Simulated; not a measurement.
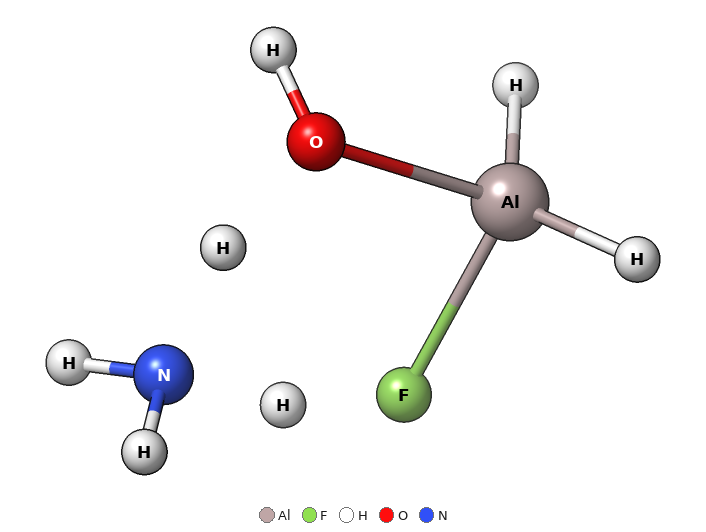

The picture shows the input geometry.

Input file:

```yaml
crystal:
  periodic: [false, false, false]
  atoms:
    - {symbol: Al, position_ang: [-1.583291, 0.150568, -0.893154]}
    - {symbol: F, position_ang: [0.255147, 1.108043, -1.284823]}
    - {symbol: H, position_ang: [-1.764540, -0.959255, -2.003006]}
    - {symbol: H, position_ang: [-2.565734, 1.281491, -0.409600]}
    - {symbol: H, position_ang: [0.430521, -0.452823, 0.923783]}
    - {symbol: O, position_ang: [-0.774930, -0.876071, 0.847639]}
    - {symbol: H, position_ang: [1.029445, 0.804457, -0.407376]}
    - {symbol: N, position_ang: [1.553920, 0.226632, 0.673605]}
    - {symbol: H, position_ang: [-0.754741, -1.827165, 0.687462]}
    - {symbol: H, position_ang: [1.805949, 0.889954, 1.403640]}
    - {symbol: H, position_ang: [2.368254, -0.345933, 0.461631]}
basis:
  gaussian: {orbitals: def2-SVP}
hamiltonian: {xc: pbe0, dispersion: d4}
saddle:
  f_tol: 0.04
  max_steps: 70
  order_check: false
  mode_guess:
    - [-0.5001, -0.9255, 0.9854]
    - [1.5120, 0.2028, 0.5401]
    - [0.0000, 0.0000, 0.0000]
    - [0.0000, 0.0000, 0.0000]
    - [1.7824, 0.8391, -0.1277]
    - [-1.3132, 0.1410, -0.8593]
    - [-1.0338, 0.6845, -1.5366]
    - [-0.4472, -0.9418, 0.9980]
    - [0.0000, 0.0000, 0.0000]
    - [0.0000, 0.0000, 0.0000]
    - [0.0000, 0.0000, 0.0000]
```

Output (its end):

```
mean field -12949.15003431 eV, -475.8724865119 hartree, gradient 1.2e-6 eV, S^2 0.000000; 0 other end points of the search recorded, 0 dependent functions left out
the calculation of the forces begins
reference -12949.15007880 eV, -475.8724881469 hartree; 22, 22 occupied and 73, 73 virtual orbitals, 988 factors
these checks for a lower state are left out or cut short: stability, starts, cluster_reference, orbital_swaps, neighbouring_geometries, increment
988 factors; integrals over basis functions are off by at most 6.1e-4 eV
mean field -12949.15284872 eV, -475.8725899396 hartree, gradient 1.5e-6 eV, S^2 0.000000; 0 other end points of the search recorded, 0 dependent functions left out
the calculation of the forces begins
reference -12949.15289321 eV, -475.8725915745 hartree; 22, 22 occupied and 73, 73 virtual orbitals, 988 factors
saddle step  70: F+E_penalty+E_count = -12949.22598721 eV  max|allowed force component| = 9.251e-2 eV/Å  curvature = +0.0842 eV/Å²  mode residual = 3.89e-1 eV/Å²  Δτ_max = 0.0429 Å  (1 rotations, 4 force calls, 66 SCF iters)  cluster: 3 rotations left out, max|force component along them| = 2.808e-8 eV/Å
Error: the saddle search did not converge after 70 steps: max|allowed force component| = 9.25e-2 eV/Å (threshold 4.0e-2). At the last step the curvature along the mode is +0.084 eV/Å² (extrapolated from the last rotation, not read by a force call), not resolved as negative, so the search is still climbing. That curvature's residual is 3.89e-1 eV/Å². Where the curvature misses the negative of `saddle.curvature_tol` by less than that, a larger `saddle.rotation.max_rotations` or a tighter `saddle.rotation.residual_tol` may find a negative one. To go on, start nearer the saddle, give a better `saddle.mode_guess`, or set a larger `saddle.max_steps` (a set value also replaces the default of 250 for a search that goes on from a second negative curvature), or search again from the last step's geometry and mode. From 64 of its steps before the last this search moved with no negative curvature along its mode to follow. A search started from a geometry of this one does not count those moves and, where it converges, warns only of its own. Where this run's directory can be resumed (`checkpoint.write`), a resume goes on for up to `saddle.max_steps` more
F+E_penalty+E_count at the last step = -12949.22598721 eV
to start another search from the last step: its geometry and its mode (saddle.mode_guess, Cartesian):
  atoms:
    - { symbol: Al, position_ang: [-3.20569414, -0.39356492, -1.55340269] }
    - { symbol: F, position_ang: [-1.24895949, 0.29377573, -2.05356192] }
    - { symbol: H, position_ang: [-3.56275984, -0.97348463, -2.99066366] }
    - { symbol: H, position_ang: [-3.54707369, 1.09517019, -1.09267499] }
    - { symbol: H, position_ang: [3.84028499, 0.34304329, 2.95345313] }
    - { symbol: O, position_ang: [-2.92937056, -1.46015290, -0.24010681] }
    - { symbol: H, position_ang: [-1.18683304, 1.17934467, -1.76902084] }
    - { symbol: N, position_ang: [4.45589844, 0.77066894, 2.26118490] }
    - { symbol: H, position_ang: [-2.73567363, -2.39482582, -0.32163739] }
    - { symbol: H, position_ang: [4.97131162, 1.47927512, 2.78299336] }
    - { symbol: H, position_ang: [5.14886934, 0.06064832, 2.02323790] }
  mode_guess:
    - [-0.15876600, -0.06138641, -0.02250595]
    - [-0.15047645, 0.08332013, -0.15796916]
    - [-0.13490840, -0.03744107, -0.04026022]
    - [-0.12752910, -0.07033663, 0.01625555]
    - [0.26505614, 0.06088106, 0.15863939]
    - [-0.23699542, -0.10920854, -0.04675348]
    - [-0.21358421, 0.17674454, -0.44872550]
    - [0.30654590, 0.03918752, 0.18266693]
    - [-0.15519409, -0.09331486, -0.03519510]
    - [0.33012739, 0.00523112, 0.20480803]
    - [0.27572423, 0.00632313, 0.18903950]
```

The run did not converge.

Run time: the calculation behind this (11 atoms in its input) lasted 3.7 min of wall time on 4 threads (processor not recorded). The program was a development build.
